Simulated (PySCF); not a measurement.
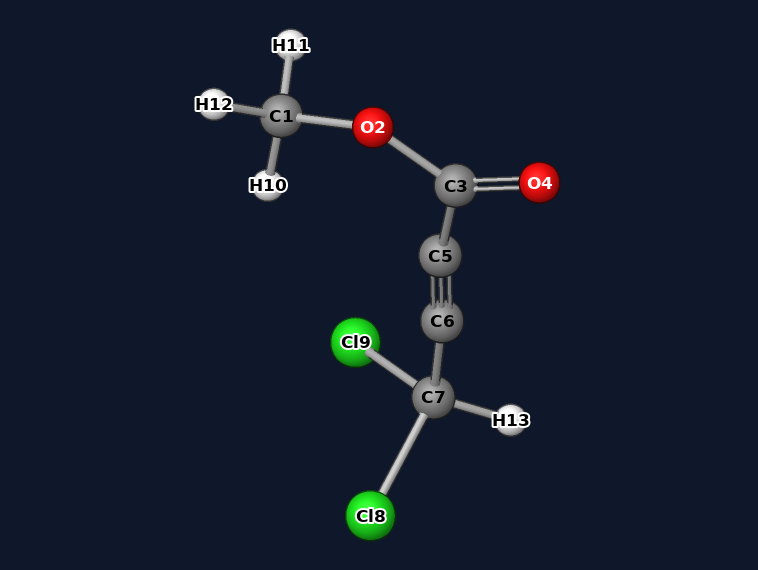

The questions are on isotropic NMR shieldings of the C atoms. Geometry: an image of a reaction path computed with GFN2-xTB, not a minimum. Properties computed with GIAO PBE0/pcSseg-1 NMR shielding, non-relativistic, gas phase (PySCF 2.14.0).

> Which C atom is the most shielded (lowest chemical shift)?

C1 (130.4 ppm).

> Which C atom is the least shielded (highest chemical shift)?

C3 (29.2 ppm).

> How wide is the range of C shifts?

101.2 ppm.

List the isotropic NMR shieldings of the C atoms.

```json
{"atom": "C1", "σ (ppm)": "130.4"}
{"atom": "C3", "σ (ppm)": "29.2"}
{"atom": "C5", "σ (ppm)": "97.4"}
{"atom": "C6", "σ (ppm)": "93.3"}
{"atom": "C7", "σ (ppm)": "115.7"}
```

Run time: the PBE0/pcSseg-1 NMR shielding run behind this (13 atoms in its input) took 49 s on one thread of Arm Neoverse N1, with a peak memory of 0.9 GiB. The host was shared with other jobs, which can slow a run.
